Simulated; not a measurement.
**SiHBrClF₃: molecular dynamics (part 1 of 5)**

System: SiHBrClF₃.
Method: RHF/def2-SVP.

It belongs to a series of runs on one base structure; here: dynamics from the highest image of the converged band. Figures and captions count atoms from 1; the log counts them from 0 in places.

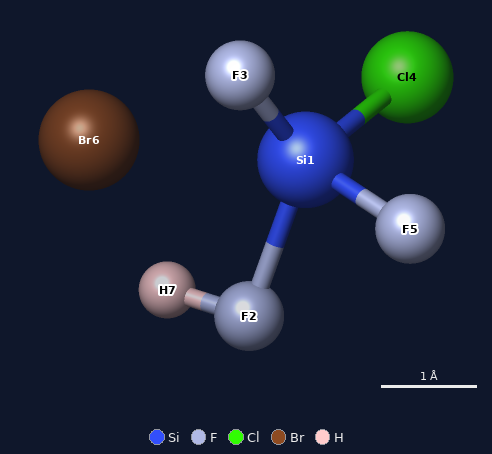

*The input geometry (ball-and-stick view, seen at a tilt; atoms are numbered from 1 in the order of the input).*

## Input
```yaml
crystal:
  periodic: [false, false, false]
  atoms:
    - { symbol: Si, position_ang: [0.037344, 0.235662, -0.049887] }
    - { symbol: F, position_ang: [-0.033138, 0.128649, 1.747555] }
    - { symbol: F, position_ang: [1.357632, -0.031454, -0.869507] }
    - { symbol: Cl, position_ang: [-1.410725, 1.392454, -0.829599] }
    - { symbol: F, position_ang: [-0.59323, -1.22696, -0.079114] }
    - { symbol: Br, position_ang: [1.332478, 2.281923, 1.005906] }
    - { symbol: H, position_ang: [0.49184, 0.997426, 1.978246] }
basis:
  gaussian: { orbitals: def2-SVP }
hamiltonian:
  xc: hf
md:
  timestep: 0.5
  n_steps: 200
  ensemble: nve
  temperature: 300.0
  initial_velocities: maxwell_boltzmann
  seed: 6867
```

Run on 2 threads of Arm Neoverse V1, 24 GiB of memory available, shared host.

Command:
```bash
dft run input.yaml --threads 2 --pin off --max-ram 3072MiB --backend cpu --events-out ev --progress --plain --runs-dir out
```

## The program's output
```
Engine: dft, aarch64-unknown-linux-gnu
Functional definition: HF
  exchange = exact_x
  correlation = 0
1140 factors; integrals over basis functions are off by at most 4.1e-4 eV
mean field evaluation 1: about -98477.9068 eV, gradient 4.0e1 eV
mean field evaluation 2: about -98477.9318 eV, gradient 4.0e1 eV
mean field evaluation 4: about -98480.9480 eV, gradient 2.1e0 eV
mean field evaluation 8: about -98480.9652 eV, gradient 1.5e-4 eV
mean field -98480.96517452 eV, -3619.1087173678 hartree, gradient 1.3e-5 eV, S^2 0.000000; 0 other end points of the search recorded, 0 dependent functions left out
the calculation of the forces begins
reference -98480.96517452 eV, -3619.1087173678 hartree; 47, 47 occupied and 68, 68 virtual orbitals, 1140 factors
md step     0: t =     0.00 fs  T =   300.0 K  F+E_penalty+E_count = -98480.96517452 eV  E_kin = 0.193890 eV  conserved = -98480.77128452 eV  (35 SCF iters)
these checks for a lower state are left out or cut short: starts, cluster_reference, orbital_swaps, neighbouring_geometries, increment
1140 factors; integrals over basis functions are off by at most 4.1e-4 eV
mean field evaluation 16: about -98480.9637 eV, gradient 2.3e-3 eV
mean field -98480.96369808 eV, -3619.1086631098 hartree, gradient 2.3e-5 eV, S^2 0.000000; 0 other end points of the search recorded, 0 dependent functions left out
the calculation of the forces begins
reference -98480.96369808 eV, -3619.1086631098 hartree; 47, 47 occupied and 68, 68 virtual orbitals, 1140 factors
md step     1: t =     0.50 fs  T =   297.8 K  F+E_penalty+E_count = -98480.96369808 eV  E_kin = 0.192463 eV  conserved = -98480.77123481 eV  (34 SCF iters)
[... from here on the SCF iterations and repeated set-up lines of each step are left out, up to the last step ...]
md step     2: t =     1.00 fs  T =   293.2 K  F+E_penalty+E_count = -98480.96070341 eV  E_kin = 0.189517 eV  conserved = -98480.77118658 eV  (35 SCF iters)
md step     3: t =     1.50 fs  T =   287.3 K  F+E_penalty+E_count = -98480.95682446 eV  E_kin = 0.185680 eV  conserved = -98480.77114396 eV  (35 SCF iters)
md step     4: t =     2.00 fs  T =   280.9 K  F+E_penalty+E_count = -98480.95263103 eV  E_kin = 0.181522 eV  conserved = -98480.77110921 eV  (36 SCF iters)
md step     5: t =     2.50 fs  T =   274.7 K  F+E_penalty+E_count = -98480.94859452 eV  E_kin = 0.177512 eV  conserved = -98480.77108208 eV  (36 SCF iters)
md step     6: t =     3.00 fs  T =   269.3 K  F+E_penalty+E_count = -98480.94508663 eV  E_kin = 0.174025 eV  conserved = -98480.77106137 eV  (35 SCF iters)
md step     7: t =     3.50 fs  T =   265.1 K  F+E_penalty+E_count = -98480.94239313 eV  E_kin = 0.171348 eV  conserved = -98480.77104553 eV  (35 SCF iters)
md step     8: t =     4.00 fs  T =   262.6 K  F+E_penalty+E_count = -98480.94073454 eV  E_kin = 0.169702 eV  conserved = -98480.77103301 eV  (36 SCF iters)
md step     9: t =     4.50 fs  T =   261.9 K  F+E_penalty+E_count = -98480.94028867 eV  E_kin = 0.169266 eV  conserved = -98480.77102219 eV  (36 SCF iters)
md step    10: t =     5.00 fs  T =   263.3 K  F+E_penalty+E_count = -98480.94121439 eV  E_kin = 0.170203 eV  conserved = -98480.77101133 eV  (36 SCF iters)
md step    11: t =     5.50 fs  T =   267.2 K  F+E_penalty+E_count = -98480.94367686 eV  E_kin = 0.172677 eV  conserved = -98480.77099980 eV  (35 SCF iters)
md step    12: t =     6.00 fs  T =   273.7 K  F+E_penalty+E_count = -98480.94786896 eV  E_kin = 0.176884 eV  conserved = -98480.77098512 eV  (36 SCF iters)
md step    13: t =     6.50 fs  T =   283.3 K  F+E_penalty+E_count = -98480.95403731 eV  E_kin = 0.183070 eV  conserved = -98480.77096687 eV  (36 SCF iters)
md step    14: t =     7.00 fs  T =   296.4 K  F+E_penalty+E_count = -98480.96249721 eV  E_kin = 0.191552 eV  conserved = -98480.77094502 eV  (36 SCF iters)
md step    15: t =     7.50 fs  T =   313.7 K  F+E_penalty+E_count = -98480.97363792 eV  E_kin = 0.202716 eV  conserved = -98480.77092169 eV  (36 SCF iters)
md step    16: t =     8.00 fs  T =   335.8 K  F+E_penalty+E_count = -98480.98790138 eV  E_kin = 0.216999 eV  conserved = -98480.77090213 eV  (36 SCF iters)
md step    17: t =     8.50 fs  T =   363.3 K  F+E_penalty+E_count = -98481.00571742 eV  E_kin = 0.234821 eV  conserved = -98480.77089625 eV  (36 SCF iters)
md step    18: t =     9.00 fs  T =   396.8 K  F+E_penalty+E_count = -98481.02737074 eV  E_kin = 0.256451 eV  conserved = -98480.77091991 eV  (35 SCF iters)
md step    19: t =     9.50 fs  T =   436.0 K  F+E_penalty+E_count = -98481.05278239 eV  E_kin = 0.281786 eV  conserved = -98480.77099662 eV  (36 SCF iters)
md step    20: t =    10.00 fs  T =   479.7 K  F+E_penalty+E_count = -98481.08120347 eV  E_kin = 0.310052 eV  conserved = -98480.77115100 eV  (35 SCF iters)
md step    21: t =    10.50 fs  T =   525.3 K  F+E_penalty+E_count = -98481.11089698 eV  E_kin = 0.339500 eV  conserved = -98480.77139669 eV  (35 SCF iters)
md step    22: t =    11.00 fs  T =   568.3 K  F+E_penalty+E_count = -98481.13899392 eV  E_kin = 0.367280 eV  conserved = -98480.77171357 eV  (35 SCF iters)
md step    23: t =    11.50 fs  T =   603.2 K  F+E_penalty+E_count = -98481.16185197 eV  E_kin = 0.389831 eV  conserved = -98480.77202075 eV  (35 SCF iters)
md step    24: t =    12.00 fs  T =   625.3 K  F+E_penalty+E_count = -98481.17628088 eV  E_kin = 0.404113 eV  conserved = -98480.77216799 eV  (35 SCF iters)
md step    25: t =    12.50 fs  T =   633.9 K  F+E_penalty+E_count = -98481.18169511 eV  E_kin = 0.409711 eV  conserved = -98480.77198388 eV  (35 SCF iters)
md step    26: t =    13.00 fs  T =   636.0 K  F+E_penalty+E_count = -98481.18243363 eV  E_kin = 0.411031 eV  conserved = -98480.77140260 eV  (35 SCF iters)
md step    27: t =    13.50 fs  T =   646.5 K  F+E_penalty+E_count = -98481.18843230 eV  E_kin = 0.417839 eV  conserved = -98480.77059337 eV  (34 SCF iters)
md step    28: t =    14.00 fs  T =   684.5 K  F+E_penalty+E_count = -98481.21238866 eV  E_kin = 0.442408 eV  conserved = -98480.76998109 eV  (34 SCF iters)
md step    29: t =    14.50 fs  T =   763.6 K  F+E_penalty+E_count = -98481.26352126 eV  E_kin = 0.493527 eV  conserved = -98480.76999463 eV  (34 SCF iters)
md step    30: t =    15.00 fs  T =   883.1 K  F+E_penalty+E_count = -98481.34150089 eV  E_kin = 0.570771 eV  conserved = -98480.77073030 eV  (34 SCF iters)
md step    31: t =    15.50 fs  T =  1026.4 K  F+E_penalty+E_count = -98481.43521160 eV  E_kin = 0.663354 eV  conserved = -98480.77185763 eV  (35 SCF iters)
md step    32: t =    16.00 fs  T =  1167.8 K  F+E_penalty+E_count = -98481.52759646 eV  E_kin = 0.754721 eV  conserved = -98480.77287516 eV  (34 SCF iters)
md step    33: t =    16.50 fs  T =  1283.6 K  F+E_penalty+E_count = -98481.60304851 eV  E_kin = 0.829619 eV  conserved = -98480.77342957 eV  (35 SCF iters)
md step    34: t =    17.00 fs  T =  1360.4 K  F+E_penalty+E_count = -98481.65271760 eV  E_kin = 0.879250 eV  conserved = -98480.77346751 eV  (34 SCF iters)
md step    35: t =    17.50 fs  T =  1396.5 K  F+E_penalty+E_count = -98481.67567284 eV  E_kin = 0.902554 eV  conserved = -98480.77311910 eV  (35 SCF iters)
md step    36: t =    18.00 fs  T =  1399.5 K  F+E_penalty+E_count = -98481.67706499 eV  E_kin = 0.904484 eV  conserved = -98480.77258069 eV  (35 SCF iters)
md step    37: t =    18.50 fs  T =  1382.0 K  F+E_penalty+E_count = -98481.66520748 eV  E_kin = 0.893191 eV  conserved = -98480.77201691 eV  (35 SCF iters)
md step    38: t =    19.00 fs  T =  1357.7 K  F+E_penalty+E_count = -98481.64902605 eV  E_kin = 0.877495 eV  conserved = -98480.77153093 eV  (35 SCF iters)
md step    39: t =    19.50 fs  T =  1338.7 K  F+E_penalty+E_count = -98481.63638745 eV  E_kin = 0.865216 eV  conserved = -98480.77117097 eV  (35 SCF iters)
md step    40: t =    20.00 fs  T =  1334.2 K  F+E_penalty+E_count = -98481.63324967 eV  E_kin = 0.862300 eV  conserved = -98480.77094987 eV  (36 SCF iters)
md step    41: t =    20.50 fs  T =  1350.0 K  F+E_penalty+E_count = -98481.64336559 eV  E_kin = 0.872501 eV  conserved = -98480.77086487 eV  (35 SCF iters)
md step    42: t =    21.00 fs  T =  1388.5 K  F+E_penalty+E_count = -98481.66826734 eV  E_kin = 0.897359 eV  conserved = -98480.77090791 eV  (34 SCF iters)
md step    43: t =    21.50 fs  T =  1448.7 K  F+E_penalty+E_count = -98481.70735120 eV  E_kin = 0.936279 eV  conserved = -98480.77107202 eV  (35 SCF iters)
md step    44: t =    22.00 fs  T =  1526.6 K  F+E_penalty+E_count = -98481.75797093 eV  E_kin = 0.986620 eV  conserved = -98480.77135128 eV  (34 SCF iters)
md step    45: t =    22.50 fs  T =  1615.1 K  F+E_penalty+E_count = -98481.81554725 eV  E_kin = 1.043813 eV  conserved = -98480.77173454 eV  (35 SCF iters)
md step    46: t =    23.00 fs  T =  1704.5 K  F+E_penalty+E_count = -98481.87379359 eV  E_kin = 1.101603 eV  conserved = -98480.77219026 eV  (35 SCF iters)
md step    47: t =    23.50 fs  T =  1783.4 K  F+E_penalty+E_count = -98481.92525965 eV  E_kin = 1.152609 eV  conserved = -98480.77265096 eV  (35 SCF iters)
md step    48: t =    24.00 fs  T =  1840.4 K  F+E_penalty+E_count = -98481.96243158 eV  E_kin = 1.189431 eV  conserved = -98480.77300022 eV  (34 SCF iters)
md step    49: t =    24.50 fs  T =  1866.7 K  F+E_penalty+E_count = -98481.97955235 eV  E_kin = 1.206471 eV  conserved = -98480.77308169 eV  (34 SCF iters)
md step    50: t =    25.00 fs  T =  1860.2 K  F+E_penalty+E_count = -98481.97497308 eV  E_kin = 1.202217 eV  conserved = -98480.77275628 eV  (34 SCF iters)
md step    51: t =    25.50 fs  T =  1827.6 K  F+E_penalty+E_count = -98481.95316089 eV  E_kin = 1.181154 eV  conserved = -98480.77200640 eV  (34 SCF iters)
md step    52: t =    26.00 fs  T =  1785.2 K  F+E_penalty+E_count = -98481.92482601 eV  E_kin = 1.153786 eV  conserved = -98480.77103955 eV  (35 SCF iters)
md step    53: t =    26.50 fs  T =  1753.9 K  F+E_penalty+E_count = -98481.90381031 eV  E_kin = 1.133552 eV  conserved = -98480.77025876 eV  (35 SCF iters)
md step    54: t =    27.00 fs  T =  1750.3 K  F+E_penalty+E_count = -98481.90126140 eV  E_kin = 1.131219 eV  conserved = -98480.77004284 eV  (35 SCF iters)
md step    55: t =    27.50 fs  T =  1779.0 K  F+E_penalty+E_count = -98481.92023314 eV  E_kin = 1.149756 eV  conserved = -98480.77047691 eV  (34 SCF iters)
md step    56: t =    28.00 fs  T =  1830.7 K  F+E_penalty+E_count = -98481.95445485 eV  E_kin = 1.183166 eV  conserved = -98480.77128849 eV  (34 SCF iters)
md step    57: t =    28.50 fs  T =  1887.8 K  F+E_penalty+E_count = -98481.99214250 eV  E_kin = 1.220081 eV  conserved = -98480.77206179 eV  (34 SCF iters)
md step    58: t =    29.00 fs  T =  1933.2 K  F+E_penalty+E_count = -98482.02196069 eV  E_kin = 1.249457 eV  conserved = -98480.77250324 eV  (34 SCF iters)
md step    59: t =    29.50 fs  T =  1957.0 K  F+E_penalty+E_count = -98482.03738043 eV  E_kin = 1.264837 eV  conserved = -98480.77254293 eV  (34 SCF iters)
md step    60: t =    30.00 fs  T =  1958.1 K  F+E_penalty+E_count = -98482.03782388 eV  E_kin = 1.265537 eV  conserved = -98480.77228643 eV  (34 SCF iters)
md step    61: t =    30.50 fs  T =  1942.5 K  F+E_penalty+E_count = -98482.02728874 eV  E_kin = 1.255415 eV  conserved = -98480.77187403 eV  (35 SCF iters)
md step    62: t =    31.00 fs  T =  1919.7 K  F+E_penalty+E_count = -98482.01217379 eV  E_kin = 1.240703 eV  conserved = -98480.77147099 eV  (34 SCF iters)
md step    63: t =    31.50 fs  T =  1900.1 K  F+E_penalty+E_count = -98481.99916397 eV  E_kin = 1.228051 eV  conserved = -98480.77111292 eV  (35 SCF iters)
md step    64: t =    32.00 fs  T =  1892.6 K  F+E_penalty+E_count = -98481.99406862 eV  E_kin = 1.223211 eV  conserved = -98480.77085763 eV  (35 SCF iters)
md step    65: t =    32.50 fs  T =  1903.7 K  F+E_penalty+E_count = -98482.00105542 eV  E_kin = 1.230336 eV  conserved = -98480.77071984 eV  (35 SCF iters)
md step    66: t =    33.00 fs  T =  1936.7 K  F+E_penalty+E_count = -98482.02238187 eV  E_kin = 1.251678 eV  conserved = -98480.77070385 eV  (35 SCF iters)
md step    67: t =    33.50 fs  T =  1992.1 K  F+E_penalty+E_count = -98482.05829474 eV  E_kin = 1.287482 eV  conserved = -98480.77081227 eV  (35 SCF iters)
md step    68: t =    34.00 fs  T =  2067.1 K  F+E_penalty+E_count = -98482.10698584 eV  E_kin = 1.335938 eV  conserved = -98480.77104819 eV  (35 SCF iters)
md step    69: t =    34.50 fs  T =  2155.6 K  F+E_penalty+E_count = -98482.16457326 eV  E_kin = 1.393163 eV  conserved = -98480.77141060 eV  (34 SCF iters)
md step    70: t =    35.00 fs  T =  2248.6 K  F+E_penalty+E_count = -98482.22520699 eV  E_kin = 1.453302 eV  conserved = -98480.77190549 eV  (35 SCF iters)
md step    71: t =    35.50 fs  T =  2334.7 K  F+E_penalty+E_count = -98482.28134451 eV  E_kin = 1.508912 eV  conserved = -98480.77243212 eV  (35 SCF iters)
md step    72: t =    36.00 fs  T =  2401.3 K  F+E_penalty+E_count = -98482.32483463 eV  E_kin = 1.551931 eV  conserved = -98480.77290403 eV  (34 SCF iters)
md step    73: t =    36.50 fs  T =  2437.7 K  F+E_penalty+E_count = -98482.34861382 eV  E_kin = 1.575464 eV  conserved = -98480.77314995 eV  (35 SCF iters)
md step    74: t =    37.00 fs  T =  2439.1 K  F+E_penalty+E_count = -98482.34936584 eV  E_kin = 1.576385 eV  conserved = -98480.77298036 eV  (35 SCF iters)
md step    75: t =    37.50 fs  T =  2410.6 K  F+E_penalty+E_count = -98482.33027704 eV  E_kin = 1.557976 eV  conserved = -98480.77230091 eV  (34 SCF iters)
md step    76: t =    38.00 fs  T =  2368.8 K  F+E_penalty+E_count = -98482.30219144 eV  E_kin = 1.530930 eV  conserved = -98480.77126123 eV  (34 SCF iters)
md step    77: t =    38.50 fs  T =  2337.6 K  F+E_penalty+E_count = -98482.28110374 eV  E_kin = 1.510809 eV  conserved = -98480.77029519 eV  (34 SCF iters)
md step    78: t =    39.00 fs  T =  2339.0 K  F+E_penalty+E_count = -98482.28161652 eV  E_kin = 1.511706 eV  conserved = -98480.76991011 eV  (34 SCF iters)
md step    79: t =    39.50 fs  T =  2381.5 K  F+E_penalty+E_count = -98482.30950941 eV  E_kin = 1.539184 eV  conserved = -98480.77032551 eV  (34 SCF iters)
md step    80: t =    40.00 fs  T =  2456.0 K  F+E_penalty+E_count = -98482.35857775 eV  E_kin = 1.587287 eV  conserved = -98480.77129052 eV  (34 SCF iters)
md step    81: t =    40.50 fs  T =  2540.5 K  F+E_penalty+E_count = -98482.41423579 eV  E_kin = 1.641945 eV  conserved = -98480.77229105 eV  (34 SCF iters)
md step    82: t =    41.00 fs  T =  2612.0 K  F+E_penalty+E_count = -98482.46103903 eV  E_kin = 1.688127 eV  conserved = -98480.77291198 eV  (35 SCF iters)
md step    83: t =    41.50 fs  T =  2655.0 K  F+E_penalty+E_count = -98482.48897184 eV  E_kin = 1.715945 eV  conserved = -98480.77302706 eV  (35 SCF iters)
md step    84: t =    42.00 fs  T =  2665.8 K  F+E_penalty+E_count = -98482.49562540 eV  E_kin = 1.722882 eV  conserved = -98480.77274348 eV  (34 SCF iters)
md step    85: t =    42.50 fs  T =  2649.8 K  F+E_penalty+E_count = -98482.48484683 eV  E_kin = 1.712594 eV  conserved = -98480.77225263 eV  (35 SCF iters)
md step    86: t =    43.00 fs  T =  2618.3 K  F+E_penalty+E_count = -98482.46394293 eV  E_kin = 1.692220 eV  conserved = -98480.77172315 eV  (35 SCF iters)
md step    87: t =    43.50 fs  T =  2583.7 K  F+E_penalty+E_count = -98482.44108160 eV  E_kin = 1.669820 eV  conserved = -98480.77126154 eV  (35 SCF iters)
md step    88: t =    44.00 fs  T =  2557.1 K  F+E_penalty+E_count = -98482.42355124 eV  E_kin = 1.652631 eV  conserved = -98480.77091978 eV  (35 SCF iters)
md step    89: t =    44.50 fs  T =  2547.0 K  F+E_penalty+E_count = -98482.41684323 eV  E_kin = 1.646127 eV  conserved = -98480.77071585 eV  (35 SCF iters)
md step    90: t =    45.00 fs  T =  2558.6 K  F+E_penalty+E_count = -98482.42427790 eV  E_kin = 1.653625 eV  conserved = -98480.77065286 eV  (35 SCF iters)
md step    91: t =    45.50 fs  T =  2593.5 K  F+E_penalty+E_count = -98482.44689692 eV  E_kin = 1.676166 eV  conserved = -98480.77073054 eV  (35 SCF iters)
md step    92: t =    46.00 fs  T =  2649.7 K  F+E_penalty+E_count = -98482.48344846 eV  E_kin = 1.712500 eV  conserved = -98480.77094861 eV  (35 SCF iters)
md step    93: t =    46.50 fs  T =  2721.8 K  F+E_penalty+E_count = -98482.53040998 eV  E_kin = 1.759107 eV  conserved = -98480.77130337 eV  (35 SCF iters)
md step    94: t =    47.00 fs  T =  2801.1 K  F+E_penalty+E_count = -98482.58210731 eV  E_kin = 1.810332 eV  conserved = -98480.77177548 eV  (35 SCF iters)
md step    95: t =    47.50 fs  T =  2876.1 K  F+E_penalty+E_count = -98482.63108178 eV  E_kin = 1.858796 eV  conserved = -98480.77228538 eV  (35 SCF iters)
md step    96: t =    48.00 fs  T =  2934.2 K  F+E_penalty+E_count = -98482.66913222 eV  E_kin = 1.896354 eV  conserved = -98480.77277797 eV  (34 SCF iters)
md step    97: t =    48.50 fs  T =  2964.3 K  F+E_penalty+E_count = -98482.68890663 eV  E_kin = 1.915847 eV  conserved = -98480.77306010 eV  (34 SCF iters)
md step    98: t =    49.00 fs  T =  2960.9 K  F+E_penalty+E_count = -98482.68657564 eV  E_kin = 1.913629 eV  conserved = -98480.77294684 eV  (34 SCF iters)
md step    99: t =    49.50 fs  T =  2927.7 K  F+E_penalty+E_count = -98482.66450951 eV  E_kin = 1.892171 eV  conserved = -98480.77233881 eV  (34 SCF iters)
md step   100: t =    50.00 fs  T =  2879.7 K  F+E_penalty+E_count = -98482.63250210 eV  E_kin = 1.861132 eV  conserved = -98480.77136980 eV  (34 SCF iters)
md step   101: t =    50.50 fs  T =  2839.3 K  F+E_penalty+E_count = -98482.60550976 eV  E_kin = 1.835062 eV  conserved = -98480.77044821 eV  (34 SCF iters)
md step   102: t =    51.00 fs  T =  2827.5 K  F+E_penalty+E_count = -98482.59746958 eV  E_kin = 1.827401 eV  conserved = -98480.77006835 eV  (34 SCF iters)
md step   103: t =    51.50 fs  T =  2852.6 K  F+E_penalty+E_count = -98482.61407529 eV  E_kin = 1.843615 eV  conserved = -98480.77046057 eV  (35 SCF iters)
md step   104: t =    52.00 fs  T =  2905.9 K  F+E_penalty+E_count = -98482.64947365 eV  E_kin = 1.878073 eV  conserved = -98480.77140039 eV  (35 SCF iters)
md step   105: t =    52.50 fs  T =  2966.3 K  F+E_penalty+E_count = -98482.68948624 eV  E_kin = 1.917091 eV  conserved = -98480.77239526 eV  (34 SCF iters)
md step   106: t =    53.00 fs  T =  3010.7 K  F+E_penalty+E_count = -98482.71882900 eV  E_kin = 1.945800 eV  conserved = -98480.77302912 eV  (35 SCF iters)
md step   107: t =    53.50 fs  T =  3023.7 K  F+E_penalty+E_count = -98482.72738219 eV  E_kin = 1.954219 eV  conserved = -98480.77316270 eV  (35 SCF iters)
md step   108: t =    54.00 fs  T =  3001.2 K  F+E_penalty+E_count = -98482.71253978 eV  E_kin = 1.939650 eV  conserved = -98480.77289013 eV  (35 SCF iters)
md step   109: t =    54.50 fs  T =  2948.6 K  F+E_penalty+E_count = -98482.67804453 eV  E_kin = 1.905648 eV  conserved = -98480.77239657 eV  (35 SCF iters)
md step   110: t =    55.00 fs  T =  2877.1 K  F+E_penalty+E_count = -98482.63129108 eV  E_kin = 1.859441 eV  conserved = -98480.77185022 eV  (35 SCF iters)
md step   111: t =    55.50 fs  T =  2799.6 K  F+E_penalty+E_count = -98482.58077768 eV  E_kin = 1.809382 eV  conserved = -98480.77139582 eV  (35 SCF iters)
md step   112: t =    56.00 fs  T =  2728.1 K  F+E_penalty+E_count = -98482.53419037 eV  E_kin = 1.763173 eV  conserved = -98480.77101726 eV  (35 SCF iters)
md step   113: t =    56.50 fs  T =  2672.0 K  F+E_penalty+E_count = -98482.49765655 eV  E_kin = 1.726885 eV  conserved = -98480.77077105 eV  (35 SCF iters)
```

The run behind this (7 atoms in its input) needed 6.4 min of wall time on 2 threads of Arm Neoverse V1. The machine was shared, so the time is rough. The program was a development build.
